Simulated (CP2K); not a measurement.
# B3LYP/6-31G(d) (spherical functions) run of Si2H2OF2 (SMILES F[Si]1(F)O[SiH2]1)

What is the vertical singlet–triplet gap of Si2H2OF2 at B3LYP/6-31G* (spherical functions)? 

The calculation is run with CP2K 2026.2.

3 further runs of the same task are left out: 3 set aside as unsound or not needed.

### 1 The structure to begin with

The species is Si2H2OF2 (7 atoms), meant as a singlet with charge 0. As SMILES, `F[Si]1(F)O[SiH2]1`. The coordinates come from a PBE0-D4/def2-TZVP relaxation.

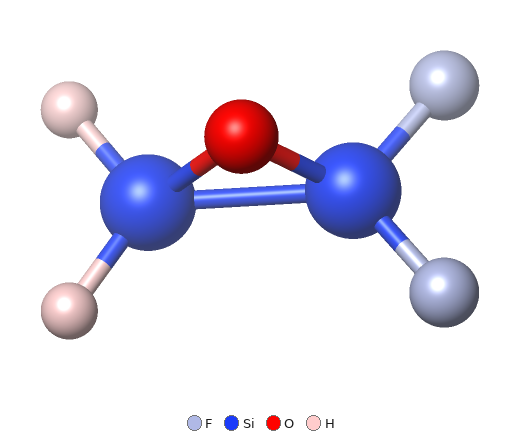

Viewed from a chosen angle; fluorine light blue, silicon blue, oxygen red, hydrogen pink.

### 2 The energy at B3LYP/6-31G(d) (spherical functions)

The input, qs.inp:

```
&FORCE_EVAL
  METHOD QS
  &DFT
    BASIS_SET_FILE_NAME ./6_31gs.basis
    POTENTIAL_FILE_NAME POTENTIAL
    &QS
      METHOD GAPW
      EPS_DEFAULT 1.0E-10
    &END
    &MGRID
      CUTOFF 280
      REL_CUTOFF 50
      NGRIDS 4
    &END
    &POISSON
      PERIODIC NONE
      POISSON_SOLVER MULTIPOLE
    &END
    &SCF
      SCF_GUESS ATOMIC
      EPS_SCF 1.0E-07
      MAX_SCF 80
      ADDED_MOS 3
      &DIAGONALIZATION
        ALGORITHM STANDARD
      &END
      &MIXING
        METHOD DIRECT_P_MIXING
        ALPHA 0.4
      &END
    &END
    &XC
      &XC_FUNCTIONAL
        &HYB_GGA_XC_B3LYP
        &END
      &END
      &HF
        FRACTION 0.2
        &SCREENING
          EPS_SCHWARZ 1.0E-10
        &END
        &MEMORY
          MAX_MEMORY 1050
        &END
      &END
    &END
    &PRINT
      &MOMENTS
        PERIODIC F
        REFERENCE COM
        MAX_MOMENT 1
      &END
      &MO ON
        ENERGIES T
        OCCUPATION_NUMBERS T
        NDIGITS 6
        &EACH
          QS_SCF 0
        &END
        ADD_LAST NUMERIC
      &END
      &LOWDIN ON
      &END
      &HIRSHFELD OFF
      &END
    &END
  &END
  &SUBSYS
    &CELL
      ABC 8.9 11.5 10.2
      PERIODIC NONE
    &END
    &COORD
      F      4.723850     4.187500     6.719650
      Si     4.337550     4.773600     5.305950
      F      4.105450     3.511600     4.386750
      O      5.403150     5.877500     4.703750
      Si     3.994850     6.858200     4.793050
      H      4.097350     7.988400     5.745850
      H      3.496850     7.332400     3.480350
    &END
    &KIND F
      BASIS_SET 6-31Gs
      POTENTIAL ALL
      LEBEDEV_GRID 194
      RADIAL_GRID 100
    &END
    &KIND Si
      BASIS_SET 6-31Gs
      POTENTIAL ALL
      LEBEDEV_GRID 194
      RADIAL_GRID 100
    &END
    &KIND O
      BASIS_SET 6-31Gs
      POTENTIAL ALL
      LEBEDEV_GRID 194
      RADIAL_GRID 100
    &END
    &KIND H
      BASIS_SET 6-31Gs
      POTENTIAL ALL
      LEBEDEV_GRID 194
      RADIAL_GRID 100
    &END
  &END
&END

&GLOBAL
  PROJECT qs
  RUN_TYPE ENERGY
  PRINT_LEVEL MEDIUM
&END
```

Run with:

```bash
$ OMP_NUM_THREADS=1 cp2k.psmp -i qs.inp > qs.out 2>&1
```

Output (excerpt; [...] marks lines left out):

```text
CP2K| version string:                                       CP2K version 2026.2
[...]
 GLOBAL| Method name                                                        CP2K
[...]
 GLOBAL| Run type                                                         ENERGY
[...]
 DFT| Spin restricted Kohn-Sham (RKS) calculation                            RKS
 DFT| Multiplicity                                                             1
[...]
 DFT| Charge                                                                   0
[...]
 FUNCTIONAL| HYB_GGA_XC_B3LYP:
[...]
 QS| Method:                                                                GAPW
[...]
 QS| Density cutoff [a.u.]:                                                140.0
[...]
 QS| Relative density cutoff [a.u.]:                                        25.0
[...]
                             - Atoms:                                          7
[...]
                             - Spherical basis functions:                     82
[...]
 Number of electrons:                                                         56
[...]
     1 P_Mix/Diag. 0.40E+00    4.8     0.48518314      -855.8811155554 -8.56E+02
[...]
    15 DIIS/Diag.  0.12E-06    1.2     0.00000002      -855.2269769286 -2.27E-13
  *** SCF run converged in    15 steps ***
[...]
  Overlap energy of the core charge distribution:               0.00000020686987
  Self energy of the core charge distribution:               -536.17866200465880
  Core Hamiltonian energy:                                   -338.09298112006536
  Hartree energy:                                             129.52716721535930
  Exchange-correlation energy:                                -18.67428694201701
  Hartree-Fock Exchange energy:                               -13.99729905144482
[...]
                     Mulliken Population Analysis
 #  Atom  Element  Kind  Atomic population                           Net charge
       1     F        1          9.356278                             -0.356278
       2     Si       2         12.943717                              1.056283
       3     F        1          9.356863                             -0.356863
       4     O        3          8.583729                             -0.583729
       5     Si       2         13.645154                              0.354846
       6     H        4          1.057287                             -0.057287
       7     H        4          1.056973                             -0.056973
 # Total charge                             56.000000                 -0.000000
[...]
  Dipole moment [Debye]
    X= -0.1640047E+01 Y=  0.1671181E+01 Z= -0.5120538E-01  Total=      2.3420548
 ENERGY| Total FORCE_EVAL ( QS ) energy [hartree]           -855.226976928571275
[...]
```

Run time: 23 s. Hardware: 1 thread of Arm Neoverse V2, shared host; peak memory 0.61 GiB.

### 3 The triplet, same level

The input, job.inp:

```
&GLOBAL
    PROJECT job
    RUN_TYPE ENERGY
    PRINT_LEVEL MEDIUM
&END GLOBAL

&FORCE_EVAL
    METHOD QUICKSTEP
    &DFT
        BASIS_SET_FILE_NAME ./6_31gs.basis
        POTENTIAL_FILE_NAME POTENTIAL
        CHARGE 0
        MULTIPLICITY 3
        UNRESTRICTED_KOHN_SHAM T
        &QS
            METHOD GAPW
            EPS_DEFAULT 1.0E-10
        &END QS
        &MGRID
            CUTOFF 280
            REL_CUTOFF 50
            NGRIDS 4
        &END MGRID
        &POISSON
            PERIODIC NONE
            POISSON_SOLVER MULTIPOLE
        &END POISSON
        &SCF
            SCF_GUESS ATOMIC
            EPS_SCF 1.0E-07
            MAX_SCF 60
            ADDED_MOS 3
            &DIAGONALIZATION
                ALGORITHM STANDARD
            &END DIAGONALIZATION
            &MIXING
                METHOD DIRECT_P_MIXING
                ALPHA 0.4
            &END MIXING
        &END SCF
        &XC
            &XC_FUNCTIONAL
                &HYB_GGA_XC_B3LYP
                &END HYB_GGA_XC_B3LYP
            &END XC_FUNCTIONAL
            &HF
                FRACTION 0.2
                &SCREENING
                    EPS_SCHWARZ 1.0E-10
                    SCREEN_ON_INITIAL_P F
                &END SCREENING
                &INTERACTION_POTENTIAL
                    POTENTIAL_TYPE COULOMB
                &END INTERACTION_POTENTIAL
                &MEMORY
                    MAX_MEMORY 1050
                &END MEMORY
            &END HF
        &END XC
        &PRINT
            &MOMENTS
                PERIODIC F
                REFERENCE COM
                MAX_MOMENT 1
            &END MOMENTS
            &MO ON
                ENERGIES T
                OCCUPATION_NUMBERS T
                NDIGITS 6
                &EACH
                    QS_SCF 0
                &END EACH
                ADD_LAST NUMERIC
            &END MO
            &LOWDIN ON
            &END LOWDIN
            &HIRSHFELD OFF
            &END HIRSHFELD
        &END PRINT
    &END DFT
    &SUBSYS
        &CELL
            ABC [angstrom] 8.9 11.5 10.2
            PERIODIC NONE
        &END CELL
        &COORD
            UNIT bohr
            F      0.8016218    -3.0464275     3.2008181
            Si     0.0716206    -1.9388590     0.5293123
            F     -0.3669848    -4.3236934    -1.2077240
            O      2.0853128     0.1472097    -0.6086808
            Si    -0.5759885     2.0004641    -0.4399282
            H     -0.3822916     4.1362325     1.3606028
            H     -1.5170721     2.8965722    -2.9205717
        &END COORD
        &TOPOLOGY
            &CENTER_COORDINATES
            &END CENTER_COORDINATES
        &END TOPOLOGY
        &KIND F
            BASIS_SET 6-31Gs
            POTENTIAL ALL
            LEBEDEV_GRID 194
            RADIAL_GRID 100
        &END KIND
        &KIND Si
            BASIS_SET 6-31Gs
            POTENTIAL ALL
            LEBEDEV_GRID 194
            RADIAL_GRID 100
        &END KIND
        &KIND O
            BASIS_SET 6-31Gs
            POTENTIAL ALL
            LEBEDEV_GRID 194
            RADIAL_GRID 100
        &END KIND
        &KIND H
            BASIS_SET 6-31Gs
            POTENTIAL ALL
            LEBEDEV_GRID 194
            RADIAL_GRID 100
        &END KIND
    &END SUBSYS
&END FORCE_EVAL
```

Run with:

```bash
$ OMP_NUM_THREADS=1 cp2k.psmp -i job.inp -o job.out
```

Output (excerpt; [...] marks lines left out):

```text
CP2K| version string:                                       CP2K version 2026.2
[...]
 GLOBAL| Method name                                                        CP2K
[...]
 GLOBAL| Run type                                                         ENERGY
[...]
 DFT| Spin unrestricted (spin-polarized) Kohn-Sham calculation               UKS
 DFT| Multiplicity                                                             3
[...]
 DFT| Charge                                                                   0
[...]
 FUNCTIONAL| HYB_GGA_XC_B3LYP:
[...]
 QS| Method:                                                                GAPW
[...]
 QS| Density cutoff [a.u.]:                                                140.0
[...]
 QS| Relative density cutoff [a.u.]:                                        25.0
[...]
                             - Atoms:                                          7
[...]
                             - Spherical basis functions:                     82
[...]
 Number of electrons:                                                         29
[...]
     1 P_Mix/Diag. 0.40E+00    6.0     0.40516343      -855.9115195678 -8.56E+02
[...]
    19 DIIS/Diag.  0.31E-07    2.4     0.00000009      -855.0807002511  0.00E+00
  *** SCF run converged in    19 steps ***
[...]
  Overlap energy of the core charge distribution:               0.00000020686990
  Self energy of the core charge distribution:               -536.17866200465880
  Core Hamiltonian energy:                                   -337.99128131166617
  Hartree energy:                                             129.50864323688839
  Exchange-correlation energy:                                -18.66950220484451
  Hartree-Fock Exchange energy:                               -13.99343024948306
[...]
  Ideal and single determinant S**2 :                    2.000000       2.003934
[...]
  Dipole moment [Debye]
    X= -0.6644276E+00 Y=  0.8179637E+00 Z= -0.5714722E-01  Total=      1.0553646
 ENERGY| Total FORCE_EVAL ( QS ) energy [hartree]           -855.080700251091685
[...]
```

It took 50 s on 1 thread of Arm Neoverse V2, shared host; peak memory 0.74 GiB.

### 4 Summary of results

At B3LYP/6-31G* (spherical functions):

```
                                        quantity          value
                           singlet: total energy  -855.22698 Eh
                          singlet: dipole moment         2.34 D
                            singlet: HOMO energy       -7.28 eV
                            singlet: LUMO energy       -1.44 eV
                          singlet: HOMO–LUMO gap        5.84 eV
                           triplet: total energy  -855.08070 Eh
                          triplet: dipole moment         1.06 D
     triplet: HOMO energy (highest over α and β)       -3.54 eV
                                   triplet: ⟨S²⟩          2.004
vertical energy of the triplet above the singlet       3.980 eV
```

**Reading.** At this shape the triplet lies 3.98 eV (384 kJ/mol) above the singlet.
